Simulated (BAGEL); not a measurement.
# ZnHClO (SMILES [OH][Zn][Cl]): B3LYP/6-31G(d) (density fitting with qzvpp-jkfit, spherical functions)

Aim: the energy change on altering one bond length of ZnHClO at B3LYP/6-31G* (density fitting with qzvpp-jkfit, spherical functions), from 2 runs. 

Program for the calculation: BAGEL 1.2.2.

2 further runs of the same task are left out: 1 that didn't finish, 1 set aside as unsound or not needed. Runs told in other sessions of the task aren't counted.

### Step 1. The system as given

ZnHClO: 4 atoms, total charge 0, spin state singlet. As SMILES, `[OH][Zn][Cl]`. The coordinates come from a PBE0-D4/def2-TZVP relaxation.

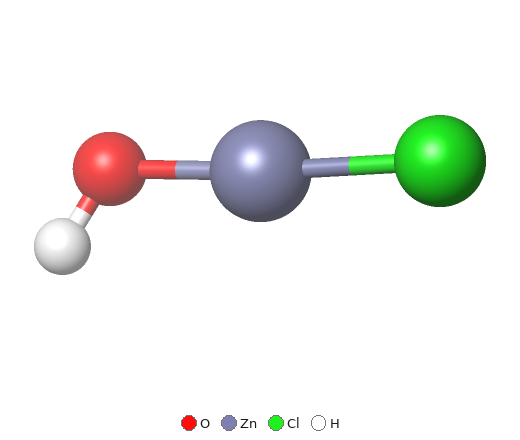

The structure, seen from a chosen angle (oxygen red, zinc blue, chlorine green, hydrogen white).

### Step 2. The energy at B3LYP/6-31G(d) (density fitting with qzvpp-jkfit, spherical functions)

The input, input.json:

```json
{ "bagel" : [

{
  "title" : "molecule",
  "basis" : "6-31gs.json",
  "df_basis" : "qzvpp-jkfit",
  "angstrom" : true,
  "geometry" : [
    { "atom" : "O", "xyz" : [      -0.716000,       0.885400,      -0.620700 ] },
    { "atom" : "Zn", "xyz" : [       0.441300,      -0.155500,       0.214300 ] },
    { "atom" : "Cl", "xyz" : [       1.897200,      -1.276500,       1.196100 ] },
    { "atom" : "H", "xyz" : [      -1.567100,       0.486300,      -0.810000 ] }
  ]
},

{
  "title" : "ks",
  "xc_func" : "b3lyp"
},

{
  "title" : "print",
  "file" : "orbitals.molden",
  "orbitals" : true
}

]}
```

The basis set 6-31G* is read from a file made from the Basis Set Exchange's data (not shown).

Started as:

```bash
$ BAGEL_NUM_THREADS=1 BAGEL input.json > input.out
```

The log of the run:

```text
* using 1 threads per process

  ===============================================================
  ===============================================================

  *** Geometry ***

  { "atom" : "O", "xyz" : [     -1.353044,      1.673164,     -1.172953 ] },
  { "atom" : "Zn", "xyz" : [      0.833936,     -0.293852,      0.404968 ] },
  { "atom" : "Cl", "xyz" : [      3.585188,     -2.412235,      2.260301 ] },
  { "atom" : "H", "xyz" : [     -2.961390,      0.918974,     -1.530678 ] },

  Number of auxiliary basis functions:      487

  Since a DF basis is specified, we compute 2- and 3-index integrals:
    o Being stored without compression. Storage requirement is 0.018 GB

  Number of basis functions:       68
  Number of electrons      :       56

    * METHOD: MOLECULE                             0.21

  *** Kohn-Sham DFT ***

    * Removing 5421 points whose weight is below 1.00e-10
    * Grid points: 54203

  === Nuclear Repulsion ===
   233.3930953032

       - DIIS with orbital gradients will be used.

  === KS iteration (b3lyp / 6-31gs.json) ===
      0      -2233.99687072          0.14047526           0.22
      1      -2090.22177532          0.23523873           0.17
      2      -2226.07275829          0.12114122           0.15
      3      -2245.25042322          0.18748310           0.16
      4      -2256.14040202          0.17289221           0.18
      5      -2262.07941276          0.15395848           0.20
      6      -2262.10712879          0.14935896           0.28
      7      -2264.88749947          0.15176766           0.20
      8      -2245.61383986          0.14085683           0.22
      9      -2312.58398874          0.08083578           0.18
     10      -2275.59265695          0.17518387           0.16
     11      -2313.49729666          0.07558402           0.16
     12      -2275.00479849          0.17441448           0.16
     13      -2272.68463705          0.15733587           0.16
     14      -2311.07368232          0.09664960           0.26
     15      -2312.78225635          0.08204922           0.16
     16      -2315.14338051          0.01017977           0.17
     17      -2315.10493841          0.01246037           0.16
     18      -2315.19262077          0.00108574           0.16
     19      -2315.19299878          0.00017033           0.16
     20      -2315.19300633          0.00009018           0.15
     21      -2315.19300878          0.00001218           0.16
     22      -2315.19300883          0.00000265           0.15
     23      -2315.19300883          0.00000079           0.15
     24      -2315.19300883          0.00000014           0.15
     25      -2315.19300883          0.00000005           0.15
     26      -2315.19300883          0.00000001           0.15
     27      -2315.19300883          0.00000000           0.15
    * SCF iteration converged.

    * Permanent dipole moment:
           (    0.763580,     0.136509,     0.250715) a.u.

    * METHOD: KS                                   5.11

    * METHOD: PRINT                                0.01

  ===============================================================
```

Run time: 5.7 s. Hardware: 1 thread of AMD EPYC 9B14 (Zen 4), shared host; peak memory 0.23 GiB.

### Step 3. The distorted shape, same level

The input, calc.json:

```json
{ "bagel": [

{
  "title": "molecule",
  "basis": "6-31gs.json",
  "df_basis": "qzvpp-jkfit",
  "angstrom": true,
  "geometry": [
    { "atom": "O", "xyz": [   -1.294620,    1.405823,   -1.038178 ] },
    { "atom": "Zn", "xyz": [    0.441300,   -0.155500,    0.214300 ] },
    { "atom": "Cl", "xyz": [    1.897200,   -1.276500,    1.196100 ] },
    { "atom": "H", "xyz": [   -2.145720,    1.006723,   -1.227478 ] }
  ]
},
{
  "title": "ks",
  "xc_func": "b3lyp"
},
{
  "title": "print",
  "file": "orbitals.molden",
  "orbitals": true
}

]}
```

The basis set 6-31G* is read from a file made from the Basis Set Exchange's data (not shown).

Started as:

```bash
$ BAGEL_NUM_THREADS=1 BAGEL calc.json > calc.out
```

The log of the run:

```text
* using 1 threads per process

  ===============================================================
  ===============================================================

  *** Geometry ***

  { "atom" : "O", "xyz" : [     -2.446477,      2.656620,     -1.961872 ] },
  { "atom" : "Zn", "xyz" : [      0.833936,     -0.293852,      0.404968 ] },
  { "atom" : "Cl", "xyz" : [      3.585188,     -2.412235,      2.260301 ] },
  { "atom" : "H", "xyz" : [     -4.054823,      1.902431,     -2.319597 ] },

  Number of auxiliary basis functions:      487

  Since a DF basis is specified, we compute 2- and 3-index integrals:
    o Being stored without compression. Storage requirement is 0.018 GB

  Number of basis functions:       68
  Number of electrons      :       56

    * METHOD: MOLECULE                             0.20

  *** Kohn-Sham DFT ***

    * Removing 4747 points whose weight is below 1.00e-10
    * Grid points: 54877

  === Nuclear Repulsion ===
   203.8149970595

       - DIIS with orbital gradients will be used.

  === KS iteration (b3lyp / 6-31gs.json) ===
      0      -2227.65098418          0.11634338           0.21
      1      -2037.33894069          0.18468998           0.17
      2      -2220.84959202          0.10607031           0.16
      3      -2238.85802144          0.14082229           0.15
      4      -2299.75091256          0.09489135           0.15
      5      -2296.70384355          0.19089194           0.15
      6      -2312.02400261          0.05278975           0.16
      7      -2268.88050688          0.12343536           0.15
      8      -2313.31509709          0.05103119           0.16
      9      -2314.38932966          0.04304155           0.16
     10      -2314.06421316          0.04564700           0.16
     11      -2314.69540019          0.02831305           0.16
     12      -2314.39026068          0.03756062           0.16
     13      -2315.04597072          0.00970109           0.16
     14      -2315.08280745          0.00209131           0.17
     15      -2315.08510913          0.00048410           0.15
     16      -2315.08518092          0.00021461           0.16
     17      -2315.08520918          0.00008521           0.16
     18      -2315.08521103          0.00006735           0.16
     19      -2315.08521263          0.00000881           0.16
     20      -2315.08521266          0.00000603           0.16
     21      -2315.08521268          0.00000075           0.16
     22      -2315.08521268          0.00000016           0.16
     23      -2315.08521268          0.00000005           0.16
     24      -2315.08521268          0.00000005           0.16
     25      -2315.08521268          0.00000001           0.16
    * SCF iteration converged.

    * Permanent dipole moment:
           (    0.179682,     0.534702,    -0.124267) a.u.

    * METHOD: KS                                   4.39

    * METHOD: PRINT                                0.02

  ===============================================================
```

Wall time 4.8 s (1 thread of AMD EPYC 9B14 (Zen 4), shared host); peak memory 0.23 GiB.

### Step 4. What came out

At B3LYP/6-31G* (density fitting with qzvpp-jkfit, spherical functions):

| quantity | value |
| --- | --- |
| first shape: total energy | -2315.19301 Eh |
| first shape: dipole moment | 2.07 D |
| first shape: HOMO energy | -7.97 eV |
| first shape: LUMO energy | -1.51 eV |
| first shape: HOMO–LUMO gap | 6.46 eV |
| distorted shape: total energy | -2315.08521 Eh |
| distorted shape: dipole moment | 1.47 D |
| distorted shape: HOMO energy | -6.59 eV |
| distorted shape: LUMO energy | -3.51 eV |
| distorted shape: HOMO–LUMO gap | 3.09 eV |
| energy change with the O1–Zn2 bond stretched from 1.766 to 2.649 Å | 2.933 eV |

**Reading.** With the O1–Zn2 bond stretched from 1.766 to 2.649 Å the energy rises by 2.93 eV (283 kJ/mol). The first shape isn't relaxed at this level, so the change isn't measured from a minimum. A restricted reference can't describe the breaking bond well at this length.
